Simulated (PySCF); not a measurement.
# FCI/STO-3G run of SrO (SMILES [O][Sr])

What is the vertical singlet–triplet gap of SrO at FCI/STO-3G? The job is set up through a Python script.

The calculation is run with PySCF 2.14.0.

13 further runs of the same task are left out: 3 that didn't finish, 10 set aside as unsound or not needed.

### 1 The structure to begin with

The species is SrO (2 atoms), meant as a singlet with charge 0. As SMILES, `[O][Sr]`. Geometry: a GFN2-xTB relaxation, a rough one for these elements and not checked as a minimum.

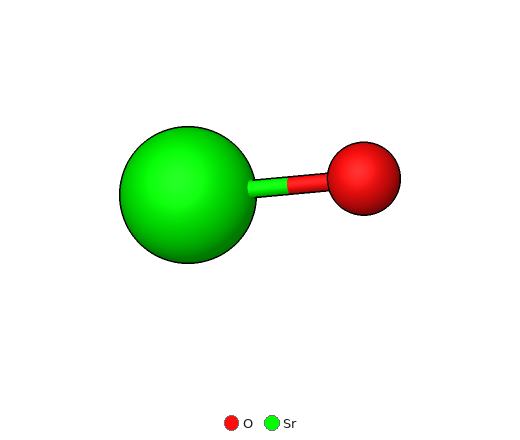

Viewed from a chosen angle; oxygen red, strontium green.

### 2 A single-point energy at FCI/STO-3G

calc.py

```python
# SrO
from pyscf import gto, scf, mcscf
from pyscf import fci

molecule = gto.Mole()
molecule.atom = '''
O        0.000000       0.000000       0.000000
Sr       0.000000       0.000000       2.003170
'''
molecule.verbose = 3
molecule.spin = 0
molecule.max_memory = 1860
molecule.basis = 'sto-3g'
molecule.build()

mf = scf.RHF(molecule)
mf.conv_tol = 1e-10
mf.kernel()
if not mf.converged:
    mf = mf.newton().run(mf.mo_coeff, mf.mo_occ)

cas = mcscf.CASCI(mf, mf.mo_coeff.shape[-1] - 15, (molecule.nelec[0] - 15, molecule.nelec[1] - 15))  # full CI above the frozen core
cas.fcisolver = fci.direct_spin0.FCI(molecule)  # even spin states alone
cas.kernel()
print('<S^2> = %.4f' % cas.fcisolver.spin_square(cas.ci, cas.ncas, cas.nelecas)[0])
etot = cas.e_tot
print('E(%s) = %.9f' % ('FCI', etot))
```

The run is started by

```console
OMP_NUM_THREADS=1 python calc.py
```

Standard output:

```text
converged SCF energy = -3172.74652400501
CASCI E = -3172.86788143430  E(CI) = -60.5371360321460  S^2 = 0.0000000
<S^2> = 0.0000
E(FCI) = -3172.867881434
```

Wall time 4.8 s (1 thread of Arm Neoverse V1, shared host); peak memory 0.17 GiB.

### 3 The triplet, same level

input.py

```python
from pyscf import gto, scf, mcscf

mol = gto.M(
    atom='''
O      0.000000     0.000000     0.000000
Sr     0.000000     0.000000     2.003170
''',
    basis='sto-3g',
    verbose=3,
    spin=2,
    max_memory=1860,
)

mf = scf.ROHF(mol)
mf.conv_tol = 1e-10
mf.kernel()
if not mf.converged:
    mf = mf.newton().run(mf.mo_coeff, mf.mo_occ)

cas = mcscf.CASCI(mf, mf.mo_coeff.shape[-1] - 15, (mol.nelec[0] - 15, mol.nelec[1] - 15))  # full CI above the frozen core
cas.fix_spin_(ss=2.0)
cas.kernel()
energy = cas.e_tot
print('Final energy', energy)
```

The run is started by

```console
OMP_NUM_THREADS=1 python input.py
```

Standard output:

```text
converged SCF energy = -3172.79810382943
CASCI E = -3172.83165112906  E(CI) = -60.5014829780198  S^2 = 2.0000000
Final energy -3172.831651129058
```

Run time: 5.4 s. Hardware: 1 thread of Arm Neoverse V1, shared host; peak memory 0.15 GiB.

### 4 What came out

At FCI/STO-3G, 15 core orbitals frozen:

```
                                             quantity           value
                                singlet: total energy  -3172.86788 Eh
        singlet: dipole moment (Hartree–Fock density)          2.21 D
         singlet: HOMO energy (Hartree–Fock orbitals)        -1.59 eV
         singlet: LUMO energy (Hartree–Fock orbitals)         7.00 eV
       singlet: HOMO–LUMO gap (Hartree–Fock orbitals)         8.59 eV
singlet: correlation energy (15 core orbitals frozen)      -121.4 mEh
                                triplet: total energy  -3172.83165 Eh
        triplet: dipole moment (Hartree–Fock density)          4.15 D
triplet: correlation energy (15 core orbitals frozen)       -33.5 mEh
     vertical energy of the triplet above the singlet        0.986 eV
```

At this shape the triplet lies 0.99 eV (95.1 kJ/mol) above the singlet. In a minimal basis such a difference can be off by several eV, whatever the method. Relativity is left out (singlet) although the molecule holds a heavy atom. Relativity is left out (triplet) although the molecule holds a heavy atom.
